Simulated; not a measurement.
## Ga₃₁P₃₂ (charge −3): geometry relaxation (part 1 of 2)

- system: Ga₃₁P₃₂ (defect cell, 63 atoms in the cell, total charge −3)
- method: DFT, PBEsol, PAW, plane waves

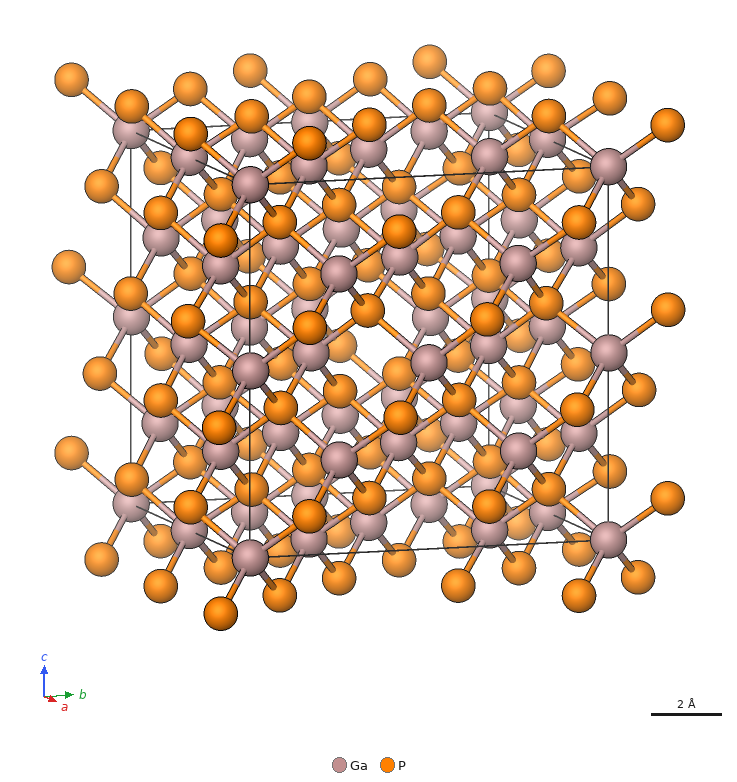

Fig. 1: The input geometry (ball-and-stick view of the cell of the calculation, seen slightly off an axis; bonded neighbours outside the cell are drawn too). An atom can appear more than once, as a periodic image.

### Input file
```yaml
crystal:
  lattice:
    - [10.876976, 0.000000, 0.000000]
    - [0.000000, 10.876976, 0.000000]
    - [0.000000, 0.000000, 10.876976]
  atoms:
    - { symbol: Ga, position: [0.000436, 0.001282, 0.000137] }
    - { symbol: Ga, position: [0.000881, 0.002186, 0.501194] }
    - { symbol: Ga, position: [0.003997, 0.498705, 0.998232] }
    - { symbol: Ga, position: [0.001008, 0.499960, 0.499006] }
    - { symbol: Ga, position: [0.499917, 0.997463, 0.001049] }
    - { symbol: Ga, position: [0.495727, 0.998230, 0.499328] }
    - { symbol: Ga, position: [0.499723, 0.498267, 0.998591] }
    - { symbol: Ga, position: [0.249276, 0.249094, 0.002545] }
    - { symbol: Ga, position: [0.248288, 0.249072, 0.497336] }
    - { symbol: Ga, position: [0.249668, 0.750162, 0.998490] }
    - { symbol: Ga, position: [0.252343, 0.753285, 0.499573] }
    - { symbol: Ga, position: [0.746651, 0.249660, 0.001835] }
    - { symbol: Ga, position: [0.750686, 0.253790, 0.501283] }
    - { symbol: Ga, position: [0.750164, 0.752544, 0.002636] }
    - { symbol: Ga, position: [0.750484, 0.749638, 0.496768] }
    - { symbol: Ga, position: [0.249504, 0.998980, 0.251573] }
    - { symbol: Ga, position: [0.250854, 0.001469, 0.748855] }
    - { symbol: Ga, position: [0.255439, 0.500010, 0.250195] }
    - { symbol: Ga, position: [0.252706, 0.503975, 0.748381] }
    - { symbol: Ga, position: [0.750433, 0.001606, 0.249524] }
    - { symbol: Ga, position: [0.750676, 0.001426, 0.746510] }
    - { symbol: Ga, position: [0.750404, 0.498379, 0.248773] }
    - { symbol: Ga, position: [0.752361, 0.501051, 0.746020] }
    - { symbol: Ga, position: [0.003237, 0.248665, 0.251005] }
    - { symbol: Ga, position: [0.001858, 0.247993, 0.749396] }
    - { symbol: Ga, position: [0.998033, 0.750870, 0.249810] }
    - { symbol: Ga, position: [0.999876, 0.749143, 0.752889] }
    - { symbol: Ga, position: [0.502297, 0.251657, 0.251891] }
    - { symbol: Ga, position: [0.499221, 0.251968, 0.750747] }
    - { symbol: Ga, position: [0.497019, 0.750268, 0.251727] }
    - { symbol: Ga, position: [0.500220, 0.747742, 0.753835] }
    - { symbol: P, position: [0.124990, 0.124885, 0.123584] }
    - { symbol: P, position: [0.119911, 0.127737, 0.627975] }
    - { symbol: P, position: [0.124461, 0.627383, 0.125438] }
    - { symbol: P, position: [0.121077, 0.622695, 0.626668] }
    - { symbol: P, position: [0.625947, 0.129603, 0.122768] }
    - { symbol: P, position: [0.623165, 0.127447, 0.624853] }
    - { symbol: P, position: [0.623466, 0.626272, 0.127594] }
    - { symbol: P, position: [0.625186, 0.623251, 0.623931] }
    - { symbol: P, position: [0.372277, 0.374857, 0.126563] }
    - { symbol: P, position: [0.376603, 0.374925, 0.625765] }
    - { symbol: P, position: [0.377255, 0.877550, 0.125405] }
    - { symbol: P, position: [0.372581, 0.876208, 0.623325] }
    - { symbol: P, position: [0.873555, 0.375895, 0.124089] }
    - { symbol: P, position: [0.870522, 0.372258, 0.626314] }
    - { symbol: P, position: [0.874229, 0.876785, 0.123616] }
    - { symbol: P, position: [0.877012, 0.868426, 0.622843] }
    - { symbol: P, position: [0.377120, 0.123341, 0.374076] }
    - { symbol: P, position: [0.372749, 0.128031, 0.877065] }
    - { symbol: P, position: [0.377576, 0.624556, 0.373475] }
    - { symbol: P, position: [0.372507, 0.625326, 0.872694] }
    - { symbol: P, position: [0.876872, 0.127562, 0.377904] }
    - { symbol: P, position: [0.877715, 0.124368, 0.876070] }
    - { symbol: P, position: [0.875373, 0.625840, 0.375058] }
    - { symbol: P, position: [0.874502, 0.623683, 0.877570] }
    - { symbol: P, position: [0.126811, 0.378638, 0.376035] }
    - { symbol: P, position: [0.126417, 0.375066, 0.874868] }
    - { symbol: P, position: [0.126043, 0.872278, 0.373321] }
    - { symbol: P, position: [0.125430, 0.877200, 0.874813] }
    - { symbol: P, position: [0.623204, 0.377151, 0.373965] }
    - { symbol: P, position: [0.625706, 0.373708, 0.873373] }
    - { symbol: P, position: [0.625334, 0.876001, 0.373537] }
    - { symbol: P, position: [0.625413, 0.875945, 0.876101] }
  symmetry: { detect: false }
kpoints:
  mp_grid: { grid: [1, 1, 1], shift: [0.25, 0.25, 0.25] }
hamiltonian:
  xc: pbesol
total_charge: -3
scf:
  occupations: { method: fermi_dirac, width: 0.01 }
relax:
  f_tol: 0.03
  max_steps: 80
  escape_saddle: false
  adjacent_minimum: "off"
output:
  forces: true
  eigenvalues: true
  populations: true
  charged_corrections: { epsilon: 11.1 }
```

Command:
```bash
dft run in.yaml --threads 4 --pin off --max-ram 61750MiB --runs-dir r --events-out ev --progress --plain --backend cuda --devices 0, --max-vram 37GiB
```

### What the program printed
```
Pseudopotentials: kind: paw
Functional definition: PBEsol
  exchange = pbesol_x
  correlation = pbesol_c
Crystal: 63 atoms, lattice volume = 1286.840 Å³
Basis set: ecut = 420 eV, 25269 PW (Γ), exchange–correlation on 150×150×150 points (8 copies of the dense FFT grid, shifted against one another)
Bands: 346, of which v1, the nominal top of the filled ones, is band 283 counted from 1 (282 counted from 0)
Symmetry: 1 space group operations
k-points: 1
Non-local potential: Ga, projectors of the file, l = 0: 2, l = 1: 2, l = 2: 3, l = 3: 1
Non-local potential: P, projectors of the file, l = 0: 2, l = 1: 2, l = 2: 2
PAW form: soft (Blöchl's): semilocal exchange-correlation on the pseudo side does not see the compensation charge
PAW frozen core: Ga, regenerated for the run's functional, and the local potential with it (the file was generated under x = pbe(κ = 0.804, μ = 0.2195149727645171), c = pbe(β = 0.06672455060314922))
PAW frozen core: P, regenerated for the run's functional, and the local potential with it (the file was generated under x = pbe(κ = 0.804, μ = 0.2195149727645171), c = pbe(β = 0.06672455060314922))
PAW one-centre angular grid: Ga, 590 points (default); XC on 64 Gauss nodes
PAW one-centre angular grid: P, 110 points (default); XC on 64 Gauss nodes
Initial density: superposition of atomic densities (neutral atoms scaled as one to the charged cell's electrons: chi_scale 0, normalization atom), corrected by the library's trained network
Initial wavefunctions: pseudopotential atomic-orbital guess
Functional: x = pbesol(κ = 0.804, μ = 0.12345679012345678), c = pbesol(β = 0.046)
SCF iter   1: F=—  HF=-139722.006339 eV  |F-HF|=—  |Δ(HF+E_count)|=         —  Δρ=2.18e-2  dr2=5.40e0  ethr=1.77e-3  ⟨swp⟩=8.0  Hψ=1415  notcnv=0
preconditioner: auto → Resta (q_TF=auto, 2.379 Å⁻¹)  ε∞=4.5  [insulator: Δε(μ)=1.433 eV  Ē_g=13.202 eV  σ=0.010 eV  W_gap=1.00  n_scr=256 (ndim 8)  ℏωp=24.6 eV  f_vac=0.011  D(μ)=0.00/eV (n_scr^D=0)  ε∞_Penn≈4.5]
SCF iter   2: F=—  HF=-139720.310489 eV  |F-HF|=—  |Δ(HF+E_count)|=    1.70e0  Δρ=5.36e-3  dr2=4.66e-1  ethr=9.54e-4  ⟨swp⟩=2.0  Hψ=685  notcnv=0  defer=59
SCF iter   3: F=—  HF=-139720.035979 eV  |F-HF|=—  |Δ(HF+E_count)|=   2.75e-1  Δρ=3.51e-3  dr2=1.96e-1  ethr=8.24e-5  ⟨swp⟩=3.0  Hψ=578  notcnv=0  defer=59
SCF iter   4: F=—  HF=-139719.984397 eV  |F-HF|=—  |Δ(HF+E_count)|=   5.16e-2  Δρ=1.06e-3  dr2=1.70e-2  ethr=3.45e-5  ⟨swp⟩=2.0  Hψ=574  notcnv=0  defer=59
SCF iter   5: F=—  HF=-139719.991732 eV  |F-HF|=—  |Δ(HF+E_count)|=   7.33e-3  Δρ=3.88e-4  dr2=3.85e-3  ethr=3.00e-6  ⟨swp⟩=3.0  Hψ=635  notcnv=0  defer=59
SCF iter   6: F=—  HF=-139719.991730 eV  |F-HF|=—  |Δ(HF+E_count)|=   1.63e-6  Δρ=8.39e-5  dr2=1.37e-4  ethr=6.80e-7  ⟨swp⟩=3.0  Hψ=575  notcnv=0  defer=59
SCF iter   7: F=—  HF=-139719.991832 eV  |F-HF|=—  |Δ(HF+E_count)|=   1.02e-4  Δρ=4.34e-5  dr2=3.99e-5  ethr=2.42e-8  ⟨swp⟩=3.0  Hψ=614  notcnv=0  defer=59
SCF iter   8: F=-139719.991825 eV  HF=-139719.991834 eV  |F-HF|=9.49e-6  |Δ(HF+E_count)|=   2.62e-6  Δρ=1.85e-5  dr2=4.58e-6  ethr=3.98e-9  ⟨swp⟩=13.0  Hψ=1829  notcnv=0
SCF 1 converged in 8 iterations: F = -139719.991825 eV  dr2 = 4.58e-6
  greatest PAW one-centre occupation: 0.995 electrons in one spin orbital (limit 2), on the Ga atom at site 8 (counted from 0), in its partial waves of l = 2
relax step   1: F+E_penalty+E_count = -139719.99182499 eV  Δ(F+E_penalty+E_count) = +0.000e0 eV  max|allowed force component| = 1.211e0 eV/Å  Δτ_max = 0.0000 Å  (8 SCF iters, dr2 threshold 2.25e-5 eV, accepted)
Initial density: handed on by an earlier stage of this run
Initial wavefunctions: those handed on with the density
iter 1 solved again at ethr=7.99e-5 eV; its pass at ethr=3.10e-3 eV (dr2=4.52e-1 eV) is discarded
SCF iter   1: F=—  HF=-139721.306153 eV  |F-HF|=—  |Δ(HF+E_count)|=         —  Δρ=4.72e-3  dr2=4.61e-1  ethr=7.99e-5  ⟨swp⟩=2.0  Hψ=1225  notcnv=0  defer=59
preconditioner: auto → Resta (q_TF=auto, 2.379 Å⁻¹)  ε∞=4.2  [insulator: Δε(μ)=1.214 eV  Ē_g=13.750 eV  σ=0.010 eV  W_gap=1.00  n_scr=256 (ndim 8)  ℏωp=24.6 eV  f_vac=0.002  D(μ)=0.00/eV (n_scr^D=0)  ε∞_Penn≈4.2]
SCF iter   2: F=—  HF=-139721.218813 eV  |F-HF|=—  |Δ(HF+E_count)|=   8.73e-2  Δρ=2.76e-3  dr2=1.04e-1  ethr=7.99e-5  ⟨swp⟩=3.0  Hψ=364  notcnv=0  defer=59
SCF iter   3: F=—  HF=-139721.192562 eV  |F-HF|=—  |Δ(HF+E_count)|=   2.63e-2  Δρ=6.50e-4  dr2=1.78e-2  ethr=1.84e-5  ⟨swp⟩=3.0  Hψ=505  notcnv=0  defer=59
SCF iter   4: F=—  HF=-139721.190159 eV  |F-HF|=—  |Δ(HF+E_count)|=   2.40e-3  Δρ=2.14e-4  dr2=8.12e-4  ethr=3.14e-6  ⟨swp⟩=4.0  Hψ=674  notcnv=0  defer=59
SCF iter   5: F=—  HF=-139721.190209 eV  |F-HF|=—  |Δ(HF+E_count)|=   5.04e-5  Δρ=1.22e-4  dr2=1.74e-4  ethr=1.43e-7  ⟨swp⟩=2.0  Hψ=570  notcnv=0  defer=59
SCF iter   6: F=-139721.190109 eV  HF=-139721.190113 eV  |F-HF|=4.14e-6  |Δ(HF+E_count)|=   9.62e-5  Δρ=3.59e-5  dr2=1.89e-5  ethr=1.62e-8  ⟨swp⟩=12.0  Hψ=1823  notcnv=0
SCF 2 converged in 6 iterations: F = -139721.190109 eV  dr2 = 1.89e-5
  greatest PAW one-centre occupation: 0.995 electrons in one spin orbital (limit 2), on the Ga atom at site 17 (counted from 0), in its partial waves of l = 2
relax step   2: F+E_penalty+E_count = -139721.19010907 eV  Δ(F+E_penalty+E_count) = -1.198e0 eV  max|allowed force component| = 5.141e-1 eV/Å  Δτ_max = 0.1949 Å  (6 SCF iters, dr2 threshold 9.16e-5 eV, accepted)
SCF iter   1: F=—  HF=-139721.399483 eV  |F-HF|=—  |Δ(HF+E_count)|=         —  Δρ=2.56e-3  dr2=1.13e-1  ethr=2.29e-4  ⟨swp⟩=5.0  Hψ=627  notcnv=0  defer=59
preconditioner: auto → Resta (q_TF=auto, 2.379 Å⁻¹)  ε∞=4.2  [insulator: Δε(μ)=1.475 eV  Ē_g=13.749 eV  σ=0.010 eV  W_gap=1.00  n_scr=256 (ndim 8)  ℏωp=24.6 eV  f_vac=0.002  D(μ)=0.00/eV (n_scr^D=0)  ε∞_Penn≈4.2]
SCF iter   2: F=—  HF=-139721.376906 eV  |F-HF|=—  |Δ(HF+E_count)|=   2.26e-2  Δρ=1.47e-3  dr2=2.40e-2  ethr=1.99e-5  ⟨swp⟩=3.0  Hψ=475  notcnv=0  defer=59
SCF iter   3: F=—  HF=-139721.371984 eV  |F-HF|=—  |Δ(HF+E_count)|=   4.92e-3  Δρ=3.26e-4  dr2=3.81e-3  ethr=4.23e-6  ⟨swp⟩=3.0  Hψ=404  notcnv=0  defer=59
SCF iter   4: F=—  HF=-139721.371669 eV  |F-HF|=—  |Δ(HF+E_count)|=   3.15e-4  Δρ=9.61e-5  dr2=1.62e-4  ethr=6.73e-7  ⟨swp⟩=3.0  Hψ=392  notcnv=0  defer=59
SCF iter   5: F=—  HF=-139721.371692 eV  |F-HF|=—  |Δ(HF+E_count)|=   2.34e-5  Δρ=5.38e-5  dr2=3.48e-5  ethr=2.86e-8  ⟨swp⟩=2.0  Hψ=570  notcnv=0  defer=59
SCF iter   6: F=-139721.371671 eV  HF=-139721.371672 eV  |F-HF|=1.02e-6  |Δ(HF+E_count)|=   2.04e-5  Δρ=1.57e-5  dr2=3.87e-6  ethr=2.92e-9  ⟨swp⟩=13.0  Hψ=1867  notcnv=0
SCF 3 converged in 6 iterations: F = -139721.371671 eV  dr2 = 3.87e-6
relax step   3: F+E_penalty+E_count = -139721.37167077 eV  Δ(F+E_penalty+E_count) = -1.816e-1 eV  max|allowed force component| = 5.598e-2 eV/Å  Δτ_max = 0.1290 Å  (6 SCF iters, dr2 threshold 1.65e-5 eV, accepted)
SCF iter   1: F=—  HF=-139721.376165 eV  |F-HF|=—  |Δ(HF+E_count)|=         —  Δρ=3.87e-4  dr2=1.19e-3  ethr=4.55e-6  ⟨swp⟩=4.0  Hψ=577  notcnv=0  defer=59
preconditioner: auto → Resta (q_TF=auto, 2.379 Å⁻¹)  ε∞=4.2  [insulator: Δε(μ)=1.548 eV  Ē_g=13.735 eV  σ=0.010 eV  W_gap=1.00  n_scr=256 (ndim 8)  ℏωp=24.6 eV  f_vac=0.002  D(μ)=0.00/eV (n_scr^D=0)  ε∞_Penn≈4.2]
SCF iter   2: F=—  HF=-139721.375908 eV  |F-HF|=—  |Δ(HF+E_count)|=   2.57e-4  Δρ=2.13e-4  dr2=3.56e-4  ethr=2.11e-7  ⟨swp⟩=2.0  Hψ=469  notcnv=0  defer=59
SCF iter   3: F=—  HF=-139721.375860 eV  |F-HF|=—  |Δ(HF+E_count)|=   4.73e-5  Δρ=2.55e-5  dr2=1.02e-5  ethr=6.30e-8  ⟨swp⟩=2.0  Hψ=387  notcnv=0  defer=59
SCF iter   4: F=—  HF=-139721.376498 eV  |F-HF|=—  |Δ(HF+E_count)|=   6.37e-4  Δρ=1.15e-5  dr2=1.57e-6  ethr=1.81e-9  ⟨swp⟩=3.0  Hψ=575  notcnv=0  defer=59
SCF iter   5: F=—  HF=-139721.376497 eV  |F-HF|=—  |Δ(HF+E_count)|=   3.33e-7  Δρ=4.22e-6  dr2=2.72e-7  ethr=2.77e-10  ⟨swp⟩=2.0  Hψ=570  notcnv=0  defer=59
SCF iter   6: F=-139721.376497 eV  HF=-139721.376497 eV  |F-HF|=1.12e-8  |Δ(HF+E_count)|=   5.56e-8  Δρ=1.24e-6  dr2=4.02e-8  ethr=1.77e-11  ⟨swp⟩=12.0  Hψ=1499  notcnv=0
SCF 4 converged in 6 iterations: F = -139721.376497 eV  dr2 = 4.02e-8
relax step   4: F+E_penalty+E_count = -139721.37649724 eV  Δ(F+E_penalty+E_count) = -4.826e-3 eV  max|allowed force component| = 1.819e-2 eV/Å  Δτ_max = 0.0126 Å  (6 SCF iters, accepted)
```

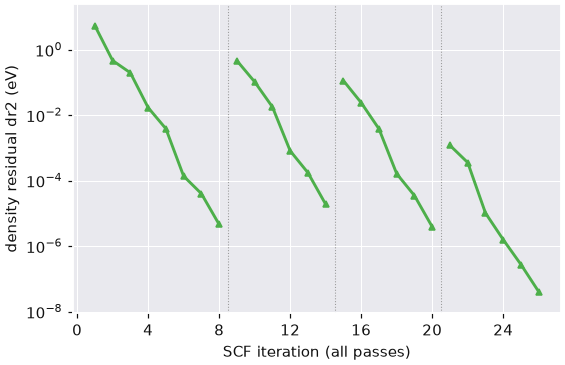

Fig. 2: Convergence of the self-consistent field: density residual dr2 against the SCF iteration. The dotted lines part the SCF passes of the relaxation: geometry steps, rejected trials and re-solves on a re-selected basis. The passes take 8, 6, 6 and 6 iterations.

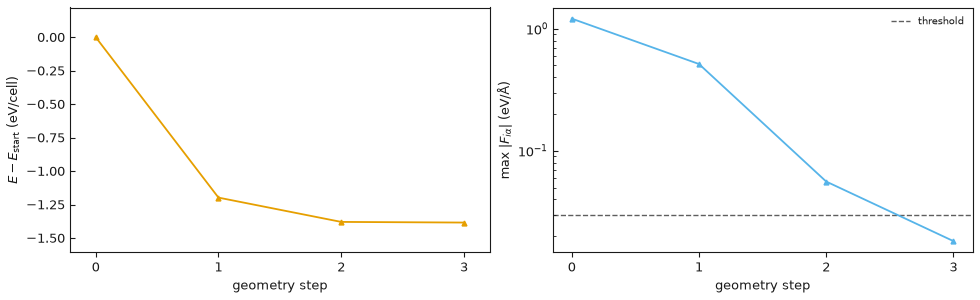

Fig. 3: Progress of the relaxation, step by step (the first geometry is step 0 here and step 1 in the log).

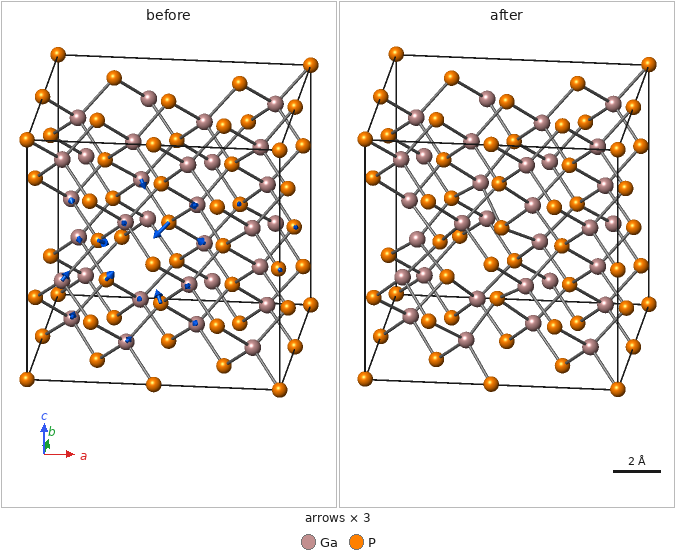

Fig. 4: Before (left) and after (right) the relaxation, at one scale (ball-and-stick view of the cell of the calculation (origin shifted), seen at an oblique angle). The blue arrows give the displacements, magnified 3 times. P39 moves most: 0.34 Å. By element the largest moves are P 0.34 Å, Ga 0.19 Å. The cell stays as it was. Distances before and after: Ga25–P33 2.259 → 2.363 Å, Ga13–P45 2.282 → 2.381 Å, Ga18–P40 2.297 → 2.390 Å, Ga12–P36 2.271 → 2.362 Å. Among the angles that change: P39–Ga15–P47 108.4° → 120.1°, P39–Ga31–P63 109.9° → 120.3°, P41–Ga19–P57 107.7° → 117.8°. The energy falls by 1.385 eV per cell of the calculation in 3 geometry steps. The largest force component goes from 1.2 to 0.018 eV/Å. (Atoms are counted from 1 in the order of the input.)

```
SCF converged after 6 iterations
Free energy (F): -139721.376497 eV
Harris-Foulkes:  -139721.376497 eV  (|F-HF|=1.12e-8)
Internal energy: -139721.376497 eV  (E = F + TS)
E sigma→0 (E₀):  -139721.376497 eV
Fermi energy:    7.809109 eV
--- Per-component energies (eV) ---
  E_band       = -1911.452813
  E_kinetic    = 5866.776443
  E_local      = -68939.795562  (includes V_loc(G=0)·N_el)
  E_nonlocal   = 14302.666093
  E_hartree    = 31813.763794
  E_xc         = -4105.523833
  E_vxc        = -3781.667949  (∫ρ·V_xc dr)
  E_paw        = -78164.721174  (= ΣΔE_a)
  E_vpaw       = -12986.956303  (= ΣTr[D̂ρ^β])
  E_aug_tail   = -0.003288  (compensation charges beyond the density's cutoff)
  E_ewald      = -40522.766357
  E_core_change = 28.227387  (= ΣΔE_core)
  E_smearing   = -0.000000  (= −TS)
  E_closure    = 0.000000  (closes the sum)
  E_deformation_potential = -39.964750  (in the stress; not in F)
  Σ components = -139721.376497   (vs F -139721.376497, Δ=0.00e0)
```

Timing: the PBEsol relaxation behind this (63 atoms in its input) took 9 s of wall time on one NVIDIA H100 GPU, with 4 threads of AMD EPYC 7R13. The host was shared, so the time is rough. The program was a development build.
